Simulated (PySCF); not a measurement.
# hexafluoropropylene (C3F6): core binding energies at several levels of theory, part 3 of 4

PySCF 2.14.0. Atoms count from 0. Earlier steps stand in the parts before.

**7. Core-electron binding energies: HF, X2C**

Job settings and geometry (Å):

```
{"job": {"kind": "xps", "xc": "HF"}, "charge": 0, "multiplicity": 1}
F      1.191459     0.837770    -1.542355
C      1.328115     0.157054    -0.443648
F      2.574352    -0.097450    -0.169357
C      0.323285    -0.246916     0.337274
F      0.591039    -0.926318     1.446005
C     -1.139163     0.008172     0.125850
F     -1.615083     0.833748     1.058159
F     -1.818795    -1.132545     0.220409
F     -1.374865     0.545807    -1.065356
```

With the program's defaults for keys left out, this is: delta-SCF UKS HF, pcX-2 on the ionised atom, pcseg-1 elsewhere, spin-free X2C.

What it wrote:

```text
ground state, core basis on atom 0 (F), 157 functions
  cycle   1  E = -710.28183987  |g| = 1.22e+00
  cycle   2  E = -710.49536974  |g| = 7.36e-01
  cycle   3  E = -710.58522191  |g| = 1.01e-01
  cycle   4  E = -710.58759992  |g| = 2.78e-02
  cycle   5  E = -710.58790512  |g| = 6.96e-03
  cycle   6  E = -710.58792347  |g| = 2.66e-03
  cycle   7  E = -710.58792669  |g| = 6.46e-04
  cycle   8  E = -710.58792691  |g| = 2.33e-04
  E(ground) = -710.58792691 Eh
hole in F 1s of atom 0
  cycle   1  E = -684.16865097  |g| = 2.56e+00
  cycle   2  E = -684.83092812  |g| = 1.16e+00
  cycle   3  E = -685.05149585  |g| = 9.24e-02
  cycle   4  E = -685.05411113  |g| = 2.89e-02
  cycle   5  E = -685.05450327  |g| = 1.31e-02
  cycle   6  E = -685.05466008  |g| = 4.43e-03
  cycle   7  E = -685.05468042  |g| = 1.62e-03
  cycle   8  E = -685.05468583  |g| = 1.24e-03
  cycle   9  E = -685.05468996  |g| = 1.19e-03
  cycle  10  E = -685.05469391  |g| = 1.19e-03
[... 30 cycles left out ...]
  cycle  41  E = -685.05447395  |g| = 1.12e-03
  cycle  42  E = -685.05446109  |g| = 1.29e-03
  cycle  43  E = -685.05450760  |g| = 8.11e-04
  cycle  44  E = -685.05450369  |g| = 8.51e-04
  cycle  45  E = -685.05448723  |g| = 1.01e-03
  cycle  46  E = -685.05451228  |g| = 7.92e-04
  cycle  47  E = -685.05451285  |g| = 7.86e-04
  cycle  48  E = -685.05451359  |g| = 8.10e-04
  cycle  49  E = -685.05450770  |g| = 8.33e-04
  cycle  50  E = -685.05455501  |g| = 8.98e-04
hole again with damping 0.5
  cycle   1  E = -684.16865097  |g| = 2.56e+00
  cycle   2  E = -684.83092812  |g| = 1.16e+00
  cycle   3  E = -685.03716699  |g| = 3.00e-01
  cycle   4  E = -685.05230711  |g| = 8.57e-02
  cycle   5  E = -685.05382459  |g| = 3.58e-02
  cycle   6  E = -685.05445911  |g| = 1.46e-02
  cycle   7  E = -685.05463465  |g| = 6.17e-03
  cycle   8  E = -685.05468067  |g| = 1.75e-03
  cycle   9  E = -685.05468550  |g| = 1.30e-03
  cycle  10  E = -685.05468993  |g| = 1.19e-03
[... 60 cycles left out ...]
  cycle  71  E = -685.05458767  |g| = 1.43e-03
  cycle  72  E = -685.05457041  |g| = 1.18e-03
  cycle  73  E = -685.05457581  |g| = 1.25e-03
  cycle  74  E = -685.05457749  |g| = 1.28e-03
  cycle  75  E = -685.05456560  |g| = 1.14e-03
  cycle  76  E = -685.05456701  |g| = 1.14e-03
  cycle  77  E = -685.05456899  |g| = 1.17e-03
  cycle  78  E = -685.05457351  |g| = 1.23e-03
  cycle  79  E = -685.05458560  |g| = 1.41e-03
  cycle  80  E = -685.05441513  |g| = 2.15e-03
hole again, all orbitals by overlap
  cycle   1  E = -684.16865097  |g| = 2.56e+00
  cycle   2  E = -684.83092812  |g| = 1.16e+00
  cycle   3  E = -685.03716699  |g| = 3.00e-01
  cycle   4  E = -685.05230711  |g| = 8.57e-02
  cycle   5  E = -685.05382459  |g| = 3.58e-02
  cycle   6  E = -685.05445911  |g| = 1.46e-02
  cycle   7  E = -685.05463465  |g| = 6.17e-03
  cycle   8  E = -685.05468067  |g| = 1.75e-03
  cycle   9  E = -685.05468550  |g| = 1.30e-03
  cycle  10  E = -685.05468993  |g| = 1.19e-03
[... 60 cycles left out ...]
  cycle  71  E = -685.05458767  |g| = 1.43e-03
  cycle  72  E = -685.05457041  |g| = 1.18e-03
  cycle  73  E = -685.05457581  |g| = 1.25e-03
  cycle  74  E = -685.05457749  |g| = 1.28e-03
  cycle  75  E = -685.05456560  |g| = 1.14e-03
  cycle  76  E = -685.05456701  |g| = 1.14e-03
  cycle  77  E = -685.05456899  |g| = 1.17e-03
  cycle  78  E = -685.05457351  |g| = 1.23e-03
  cycle  79  E = -685.05458560  |g| = 1.41e-03
  cycle  80  E = -685.05441513  |g| = 2.15e-03
  E(ion) = -685.05441513 Eh   <S^2> = 0.7745   hole on atom = 1.000   binding energy = 694.802 eV
ground state, core basis on atom 1 (C), 157 functions
  cycle   1  E = -710.54803560  |g| = 7.20e-02
  cycle   2  E = -710.54866358  |g| = 4.04e-02
  cycle   3  E = -710.54891478  |g| = 4.97e-03
  cycle   4  E = -710.54892409  |g| = 1.10e-03
  cycle   5  E = -710.54892485  |g| = 4.32e-04
  E(ground) = -710.54892485 Eh
hole in C 1s of atom 1
  cycle   1  E = -699.06158704  |g| = 1.49e+00
  cycle   2  E = -699.34329010  |g| = 9.50e-01
  cycle   3  E = -699.60758803  |g| = 1.62e-01
  cycle   4  E = -699.61934556  |g| = 5.04e-02
  cycle   5  E = -699.62156676  |g| = 3.05e-02
  cycle   6  E = -699.62351383  |g| = 2.23e-02
  cycle   7  E = -699.62515314  |g| = 1.87e-02
  cycle   8  E = -699.62701819  |g| = 1.57e-02
  cycle   9  E = -699.62909161  |g| = 9.64e-03
  cycle  10  E = -699.62961632  |g| = 3.06e-03
  cycle  11  E = -699.62963617  |g| = 1.51e-03
  cycle  12  E = -699.62964756  |g| = 6.59e-04
  cycle  13  E = -699.62964803  |g| = 4.08e-04
  E(ion) = -699.62964803 Eh   <S^2> = 1.0773   hole on atom = 1.000   binding energy = 297.129 eV
ground state, core basis on atom 2 (F), 157 functions
  cycle   1  E = -710.58833677  |g| = 4.38e-02
  cycle   2  E = -710.58853678  |g| = 1.15e-02
  cycle   3  E = -710.58856144  |g| = 6.13e-03
  cycle   4  E = -710.58856805  |g| = 1.17e-03
  cycle   5  E = -710.58856888  |g| = 2.79e-04
  E(ground) = -710.58856888 Eh
hole in F 1s of atom 2
  cycle   1  E = -684.17235232  |g| = 2.56e+00
  cycle   2  E = -684.83475904  |g| = 1.16e+00
  cycle   3  E = -685.05596665  |g| = 9.25e-02
  cycle   4  E = -685.05862474  |g| = 2.97e-02
  cycle   5  E = -685.05903593  |g| = 1.32e-02
  cycle   6  E = -685.05919903  |g| = 4.36e-03
  cycle   7  E = -685.05921952  |g| = 1.56e-03
  cycle   8  E = -685.05922493  |g| = 1.21e-03
  cycle   9  E = -685.05922937  |g| = 1.18e-03
  cycle  10  E = -685.05923274  |g| = 1.18e-03
[... 30 cycles left out ...]
  cycle  41  E = -685.05907723  |g| = 6.77e-04
  cycle  42  E = -685.05908061  |g| = 6.09e-04
  cycle  43  E = -685.05908555  |g| = 6.43e-04
  cycle  44  E = -685.05907647  |g| = 6.11e-04
  cycle  45  E = -685.05906372  |g| = 6.54e-04
  cycle  46  E = -685.05906120  |g| = 6.73e-04
  cycle  47  E = -685.05904593  |g| = 8.32e-04
  cycle  48  E = -685.05906878  |g| = 6.04e-04
  cycle  49  E = -685.05908222  |g| = 5.97e-04
  cycle  50  E = -685.05905841  |g| = 6.80e-04
hole again with damping 0.5
  cycle   1  E = -684.17235232  |g| = 2.56e+00
  cycle   2  E = -684.83475904  |g| = 1.16e+00
  cycle   3  E = -685.04163057  |g| = 3.01e-01
  cycle   4  E = -685.05681390  |g| = 8.59e-02
  cycle   5  E = -685.05834677  |g| = 3.59e-02
  cycle   6  E = -685.05899396  |g| = 1.47e-02
  cycle   7  E = -685.05917298  |g| = 6.19e-03
  cycle   8  E = -685.05921948  |g| = 1.79e-03
  cycle   9  E = -685.05922426  |g| = 1.29e-03
  cycle  10  E = -685.05922874  |g| = 1.18e-03
[... 60 cycles left out ...]
  cycle  71  E = -685.05905037  |g| = 7.08e-04
  cycle  72  E = -685.05907981  |g| = 5.72e-04
  cycle  73  E = -685.05905920  |g| = 6.40e-04
  cycle  74  E = -685.05908595  |g| = 6.01e-04
  cycle  75  E = -685.05908022  |g| = 5.84e-04
  cycle  76  E = -685.05906068  |g| = 6.50e-04
  cycle  77  E = -685.05905205  |g| = 7.37e-04
  cycle  78  E = -685.05904602  |g| = 8.02e-04
  cycle  79  E = -685.05905317  |g| = 7.17e-04
  cycle  80  E = -685.05905087  |g| = 7.41e-04
hole again, all orbitals by overlap
  cycle   1  E = -684.17235232  |g| = 2.56e+00
  cycle   2  E = -684.83475904  |g| = 1.16e+00
  cycle   3  E = -685.04163057  |g| = 3.01e-01
  cycle   4  E = -685.05681390  |g| = 8.59e-02
  cycle   5  E = -685.05834677  |g| = 3.59e-02
  cycle   6  E = -685.05899396  |g| = 1.47e-02
  cycle   7  E = -685.05917298  |g| = 6.19e-03
  cycle   8  E = -685.05921948  |g| = 1.79e-03
  cycle   9  E = -685.05922426  |g| = 1.29e-03
  cycle  10  E = -685.05922874  |g| = 1.18e-03
[... 60 cycles left out ...]
  cycle  71  E = -685.05905037  |g| = 7.08e-04
  cycle  72  E = -685.05907981  |g| = 5.72e-04
  cycle  73  E = -685.05905920  |g| = 6.40e-04
  cycle  74  E = -685.05908595  |g| = 6.01e-04
  cycle  75  E = -685.05908022  |g| = 5.84e-04
  cycle  76  E = -685.05906068  |g| = 6.50e-04
  cycle  77  E = -685.05905205  |g| = 7.37e-04
  cycle  78  E = -685.05904602  |g| = 8.02e-04
  cycle  79  E = -685.05905317  |g| = 7.17e-04
  cycle  80  E = -685.05905087  |g| = 7.41e-04
  E(ion) = -685.05905087 Eh   <S^2> = 0.7823   hole on atom = 1.000   binding energy = 694.694 eV
ground state, core basis on atom 3 (C), 157 functions
  cycle   1  E = -710.54538296  |g| = 7.20e-02
  cycle   2  E = -710.54606079  |g| = 3.97e-02
  cycle   3  E = -710.54630813  |g| = 5.51e-03
  cycle   4  E = -710.54631869  |g| = 1.16e-03
  cycle   5  E = -710.54631937  |g| = 5.70e-04
  cycle   6  E = -710.54631948  |g| = 1.09e-04
  E(ground) = -710.54631948 Eh
hole in C 1s of atom 3
  cycle   1  E = -699.15775135  |g| = 1.50e+00
  cycle   2  E = -699.46943980  |g| = 8.82e-01
  cycle   3  E = -699.70363291  |g| = 1.56e-01
  cycle   4  E = -699.71313231  |g| = 4.96e-02
  cycle   5  E = -699.71458902  |g| = 2.31e-02
  cycle   6  E = -699.71552956  |g| = 1.44e-02
  cycle   7  E = -699.71612071  |g| = 9.33e-03
  cycle   8  E = -699.71647126  |g| = 5.97e-03
  cycle   9  E = -699.71662528  |g| = 2.91e-03
  cycle  10  E = -699.71666047  |g| = 1.05e-03
  cycle  11  E = -699.71666437  |g| = 5.54e-04
  cycle  12  E = -699.71666518  |g| = 3.10e-04
  E(ion) = -699.71666518 Eh   <S^2> = 0.8409   hole on atom = 1.000   binding energy = 294.690 eV
ground state, core basis on atom 4 (F), 157 functions
  cycle   1  E = -710.58860689  |g| = 4.44e-02
  cycle   2  E = -710.58880337  |g| = 1.29e-02
  cycle   3  E = -710.58883054  |g| = 6.43e-03
  cycle   4  E = -710.58883759  |g| = 1.08e-03
  cycle   5  E = -710.58883825  |g| = 3.02e-04
  E(ground) = -710.58883825 Eh
hole in F 1s of atom 4
  cycle   1  E = -684.20383516  |g| = 2.56e+00
  cycle   2  E = -684.86872608  |g| = 1.16e+00
  cycle   3  E = -685.08829523  |g| = 8.60e-02
  cycle   4  E = -685.09036642  |g| = 2.13e-02
  cycle   5  E = -685.09062694  |g| = 1.11e-02
  cycle   6  E = -685.09071287  |g| = 4.00e-03
  cycle   7  E = -685.09072578  |g| = 1.15e-03
  cycle   8  E = -685.09072765  |g| = 5.94e-04
  cycle   9  E = -685.09072859  |g| = 4.30e-04
  E(ion) = -685.09072859 Eh   <S^2> = 0.7614   hole on atom = 1.000   binding energy = 693.839 eV
ground state, core basis on atom 5 (C), 157 functions
  cycle   1  E = -710.54910543  |g| = 7.04e-02
  cycle   2  E = -710.54964205  |g| = 3.72e-02
  cycle   3  E = -710.54984763  |g| = 5.34e-03
  cycle   4  E = -710.54985332  |g| = 9.38e-04
  cycle   5  E = -710.54985357  |g| = 3.63e-04
  E(ground) = -710.54985357 Eh
hole in C 1s of atom 5
  cycle   1  E = -698.99253713  |g| = 1.48e+00
  cycle   2  E = -699.25247891  |g| = 9.27e-01
  cycle   3  E = -699.49683966  |g| = 1.98e-01
  cycle   4  E = -699.51089097  |g| = 4.72e-02
  cycle   5  E = -699.51231630  |g| = 2.28e-02
  cycle   6  E = -699.51315887  |g| = 1.47e-02
  cycle   7  E = -699.51368027  |g| = 9.26e-03
  cycle   8  E = -699.51392648  |g| = 4.47e-03
  cycle   9  E = -699.51399113  |g| = 2.20e-03
  cycle  10  E = -699.51400661  |g| = 1.86e-03
  cycle  11  E = -699.51402482  |g| = 1.63e-03
  cycle  12  E = -699.51404622  |g| = 1.40e-03
  cycle  13  E = -699.51407402  |g| = 1.02e-03
  cycle  14  E = -699.51409258  |g| = 5.07e-04
  cycle  15  E = -699.51409599  |g| = 2.23e-04
  E(ion) = -699.51409599 Eh   <S^2> = 0.8231   hole on atom = 1.000   binding energy = 300.298 eV
ground state, core basis on atom 6 (F), 157 functions
  cycle   1  E = -710.58728880  |g| = 4.15e-02
  cycle   2  E = -710.58740905  |g| = 1.03e-02
  cycle   3  E = -710.58742280  |g| = 5.18e-03
  cycle   4  E = -710.58742669  |g| = 6.90e-04
  cycle   5  E = -710.58742692  |g| = 2.03e-04
  E(ground) = -710.58742692 Eh
hole in F 1s of atom 6
  cycle   1  E = -684.20002121  |g| = 2.56e+00
  cycle   2  E = -684.85671808  |g| = 1.16e+00
  cycle   3  E = -685.07886910  |g| = 9.45e-02
  cycle   4  E = -685.08122935  |g| = 3.00e-02
  cycle   5  E = -685.08159286  |g| = 1.29e-02
  cycle   6  E = -685.08171995  |g| = 3.83e-03
  cycle   7  E = -685.08173329  |g| = 1.25e-03
  cycle   8  E = -685.08173534  |g| = 7.05e-04
  cycle   9  E = -685.08173647  |g| = 4.87e-04
  E(ion) = -685.08173647 Eh   <S^2> = 0.7617   hole on atom = 1.000   binding energy = 694.045 eV
```

It took 3 min on 1 thread of Arm Neoverse V2, shared host; peak memory 0.59 GiB.

**What went wrong.** The run did not converge. Numbers from the part that failed are no properties of the molecule.

**8. Core holes by ΔSCF: SCAN, X2C**

Settings changed since step 7:

```diff
@@ -1,2 +1,2 @@
-{"job": {"kind": "xps", "xc": "HF"}, "charge": 0, "multiplicity": 1}
+{"job": {"kind": "xps", "basis": "pcX-1"}, "charge": 0, "multiplicity": 1}
 F      1.191459     0.837770    -1.542355
```

Method: delta-SCF UKS SCAN, pcX-1 on the ionised atom, pcseg-1 elsewhere, spin-free X2C.

What it wrote:

```text
ground state, core basis on atom 0 (F), 136 functions
  cycle   1  E = -713.38854849  |g| = 1.03e+00
  cycle   2  E = -712.99371464  |g| = 1.89e+00
  cycle   3  E = -713.55468728  |g| = 1.29e-01
  cycle   4  E = -713.55675149  |g| = 7.85e-02
  cycle   5  E = -713.55780553  |g| = 1.25e-02
  cycle   6  E = -713.55782734  |g| = 5.41e-03
  cycle   7  E = -713.55783256  |g| = 2.27e-03
  cycle   8  E = -713.55783361  |g| = 8.51e-04
  cycle   9  E = -713.55783312  |g| = 3.30e-04
  E(ground) = -713.54834582 Eh
hole in F 1s of atom 0
  cycle   1  E = -687.12037518  |g| = 2.57e+00
  cycle   2  E = -686.59030810  |g| = 2.35e+00
  cycle   3  E = -687.62328289  |g| = 9.05e-01
  cycle   4  E = -687.86329772  |g| = 5.53e-01
  cycle   5  E = -687.98781076  |g| = 1.17e-01
  cycle   6  E = -687.99064337  |g| = 7.90e-02
  cycle   7  E = -687.99272364  |g| = 1.34e-02
  cycle   8  E = -687.99277802  |g| = 6.83e-03
  cycle   9  E = -687.99279822  |g| = 2.38e-03
  cycle  10  E = -687.99279905  |g| = 5.15e-04
  cycle  11  E = -687.99279895  |g| = 2.90e-04
  E(ion) = -687.99019774 Eh   <S^2> = 0.7565   hole on atom = 1.000   binding energy = 695.473 eV
ground state, core basis on atom 1 (C), 136 functions
  cycle   1  E = -713.56095088  |g| = 3.49e-02
  cycle   2  E = -713.56051864  |g| = 5.39e-02
  cycle   3  E = -713.56112043  |g| = 1.19e-02
  cycle   4  E = -713.56115089  |g| = 6.00e-03
  cycle   5  E = -713.56115599  |g| = 1.62e-03
  cycle   6  E = -713.56115654  |g| = 3.26e-04
  E(ground) = -713.54865091 Eh
hole in C 1s of atom 1
  cycle   1  E = -702.09698924  |g| = 1.51e+00
  cycle   2  E = -697.88302875  |g| = 3.03e+00
  cycle   3  E = -702.25535817  |g| = 9.69e-01
  cycle   4  E = -702.56866573  |g| = 4.84e-01
  cycle   5  E = -702.63121684  |g| = 2.31e-01
  cycle   6  E = -702.64652721  |g| = 1.09e-01
  cycle   7  E = -702.65144180  |g| = 2.17e-02
  cycle   8  E = -702.65168469  |g| = 8.74e-03
  cycle   9  E = -702.65175265  |g| = 6.85e-03
  cycle  10  E = -702.65180583  |g| = 3.13e-03
  cycle  11  E = -702.65183526  |g| = 2.65e-03
  cycle  12  E = -702.65183973  |g| = 9.90e-04
  cycle  13  E = -702.65184134  |g| = 3.71e-04
  E(ion) = -702.64205098 Eh   <S^2> = 0.8146   hole on atom = 1.000   binding energy = 296.784 eV
ground state, core basis on atom 2 (F), 136 functions
  cycle   1  E = -713.55688643  |g| = 4.38e-02
  cycle   2  E = -713.55635582  |g| = 5.85e-02
  cycle   3  E = -713.55708393  |g| = 1.52e-02
  cycle   4  E = -713.55711772  |g| = 1.01e-02
  cycle   5  E = -713.55713930  |g| = 1.35e-03
  cycle   6  E = -713.55714018  |g| = 3.10e-04
  E(ground) = -713.54794178 Eh
hole in F 1s of atom 2
  cycle   1  E = -687.12340715  |g| = 2.57e+00
  cycle   2  E = -686.36052651  |g| = 2.42e+00
  cycle   3  E = -687.54892669  |g| = 9.17e-01
  cycle   4  E = -687.85545171  |g| = 5.48e-01
  cycle   5  E = -687.98803044  |g| = 1.57e-01
  cycle   6  E = -687.99449017  |g| = 8.08e-02
  cycle   7  E = -687.99662176  |g| = 1.86e-02
  cycle   8  E = -687.99671641  |g| = 7.39e-03
  cycle   9  E = -687.99673517  |g| = 2.72e-03
  cycle  10  E = -687.99673983  |g| = 7.12e-04
  cycle  11  E = -687.99673935  |g| = 4.85e-04
  E(ion) = -687.99393553 Eh   <S^2> = 0.7567   hole on atom = 1.000   binding energy = 695.360 eV
ground state, core basis on atom 3 (C), 136 functions
  cycle   1  E = -713.56204222  |g| = 4.07e-02
  cycle   2  E = -713.56160510  |g| = 5.98e-02
  cycle   3  E = -713.56228508  |g| = 1.14e-02
  cycle   4  E = -713.56230824  |g| = 6.20e-03
  cycle   5  E = -713.56231215  |g| = 1.94e-03
  cycle   6  E = -713.56231235  |g| = 3.21e-04
  E(ground) = -713.55092217 Eh
hole in C 1s of atom 3
  cycle   1  E = -702.18168078  |g| = 1.51e+00
  cycle   2  E = -701.00271215  |g| = 2.23e+00
  cycle   3  E = -702.62106961  |g| = 5.87e-01
  cycle   4  E = -702.70339986  |g| = 3.22e-01
  cycle   5  E = -702.73368537  |g| = 9.34e-02
  cycle   6  E = -702.73704417  |g| = 2.82e-02
  cycle   7  E = -702.73736739  |g| = 1.14e-02
  cycle   8  E = -702.73742279  |g| = 4.78e-03
  cycle   9  E = -702.73744172  |g| = 3.04e-03
  cycle  10  E = -702.73744903  |g| = 1.63e-03
  cycle  11  E = -702.73745052  |g| = 7.67e-04
  cycle  12  E = -702.73745083  |g| = 2.66e-04
  E(ion) = -702.72947834 Eh   <S^2> = 0.7828   hole on atom = 1.000   binding energy = 294.466 eV
ground state, core basis on atom 4 (F), 136 functions
  cycle   1  E = -713.55670879  |g| = 3.86e-02
  cycle   2  E = -713.55633912  |g| = 4.61e-02
  cycle   3  E = -713.55677961  |g| = 1.87e-02
  cycle   4  E = -713.55685792  |g| = 7.69e-03
  cycle   5  E = -713.55686771  |g| = 1.58e-03
  cycle   6  E = -713.55686921  |g| = 3.06e-04
  E(ground) = -713.54731541 Eh
hole in F 1s of atom 4
  cycle   1  E = -687.15316068  |g| = 2.57e+00
  cycle   2  E = -686.81438638  |g| = 2.24e+00
  cycle   3  E = -687.78215138  |g| = 7.50e-01
  cycle   4  E = -687.90610564  |g| = 5.38e-01
  cycle   5  E = -688.02239730  |g| = 6.84e-02
  cycle   6  E = -688.02343166  |g| = 4.17e-02
  cycle   7  E = -688.02399496  |g| = 1.33e-02
  cycle   8  E = -688.02405719  |g| = 2.57e-03
  cycle   9  E = -688.02405978  |g| = 1.79e-03
  cycle  10  E = -688.02405982  |g| = 3.59e-04
  E(ion) = -688.02098698 Eh   <S^2> = 0.7562   hole on atom = 1.000   binding energy = 694.607 eV
ground state, core basis on atom 5 (C), 136 functions
  cycle   1  E = -713.55812186  |g| = 3.83e-02
  cycle   2  E = -713.55782022  |g| = 5.56e-02
  cycle   3  E = -713.55832483  |g| = 7.93e-03
  cycle   4  E = -713.55833256  |g| = 5.90e-03
  cycle   5  E = -713.55833916  |g| = 1.59e-03
  cycle   6  E = -713.55833957  |g| = 2.55e-04
  E(ground) = -713.54535414 Eh
hole in C 1s of atom 5
  cycle   1  E = -702.02775879  |g| = 1.50e+00
  cycle   2  E = -696.84323840  |g| = 3.60e+00
  cycle   3  E = -702.29771776  |g| = 8.00e-01
  cycle   4  E = -702.44811106  |g| = 5.65e-01
  cycle   5  E = -702.54646322  |g| = 1.36e-01
  cycle   6  E = -702.55153978  |g| = 7.90e-02
  cycle   7  E = -702.55377394  |g| = 1.45e-02
  cycle   8  E = -702.55384051  |g| = 7.36e-03
  cycle   9  E = -702.55385933  |g| = 4.74e-03
  cycle  10  E = -702.55387024  |g| = 1.19e-03
  cycle  11  E = -702.55387150  |g| = 9.44e-04
  cycle  12  E = -702.55387212  |g| = 3.48e-04
  E(ion) = -702.54529376 Eh   <S^2> = 0.7723   hole on atom = 1.000   binding energy = 299.327 eV
ground state, core basis on atom 6 (F), 136 functions
  cycle   1  E = -713.55727965  |g| = 4.37e-02
  cycle   2  E = -713.55707776  |g| = 4.79e-02
  cycle   3  E = -713.55747670  |g| = 1.39e-02
  cycle   4  E = -713.55749809  |g| = 6.92e-03
  cycle   5  E = -713.55750880  |g| = 2.22e-03
  cycle   6  E = -713.55750678  |g| = 2.57e-04
  E(ground) = -713.54808727 Eh
hole in F 1s of atom 6
  cycle   1  E = -687.15441294  |g| = 2.57e+00
  cycle   2  E = -686.36575424  |g| = 2.41e+00
  cycle   3  E = -687.73514777  |g| = 7.99e-01
  cycle   4  E = -687.95133648  |g| = 4.26e-01
  cycle   5  E = -688.00943576  |g| = 1.72e-01
  cycle   6  E = -688.02160783  |g| = 5.44e-02
  cycle   7  E = -688.02265555  |g| = 2.26e-02
  cycle   8  E = -688.02282883  |g| = 3.77e-03
  cycle   9  E = -688.02283360  |g| = 2.32e-03
  cycle  10  E = -688.02283599  |g| = 7.15e-04
  cycle  11  E = -688.02283660  |g| = 2.99e-04
  E(ion) = -688.02080130 Eh   <S^2> = 0.7569   hole on atom = 1.000   binding energy = 694.633 eV
```

Run time: 34 s. Hardware: 1 thread of Arm Neoverse V2, shared host; peak memory 0.45 GiB.

The holes in one table. −ε is the ground-state orbital energy:

```csv
hole,stands for,environment,ΔSCF (eV),−ε (eV),⟨S²⟩
F1s on F0,F0,vinylic fluorine,695.47,668.9,0.757
C1s on C1,C1,fully substituted alkene carbon bonded to F,296.78,279.6,0.815
F1s on F2,F2,vinylic fluorine,695.36,668.8,0.757
C1s on C3,C3,fully substituted alkene carbon bonded to F,294.47,277.3,0.783
F1s on F4,F4,vinylic fluorine,694.61,668.0,0.756
C1s on C5,C5,CF3 carbon,299.33,281.4,0.772
F1s on F6,"F6, F7, F8",fluorine of a CF3 group,694.63,668.0,0.757
```

Each hole run stands for the others of its class of like atoms.

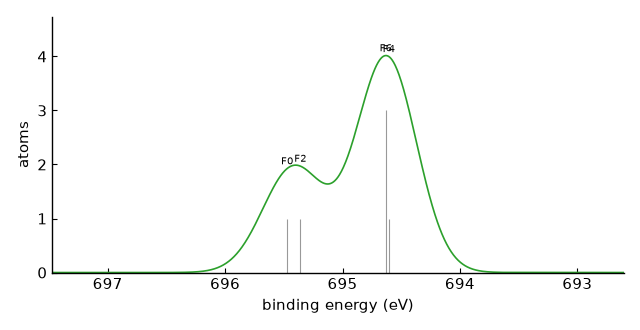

The F1s photoelectron lines, weighted by the number of atoms. Lines are broadened to a width of 0.60 eV (Gaussian).

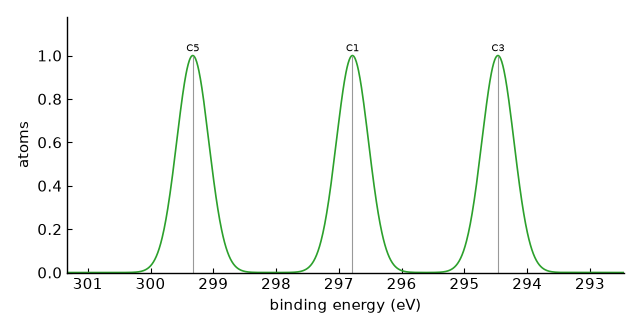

The C1s photoelectron lines, weighted by the number of atoms. Lines are broadened to a width of 0.60 eV (Gaussian).

[end of part 3 of 4]
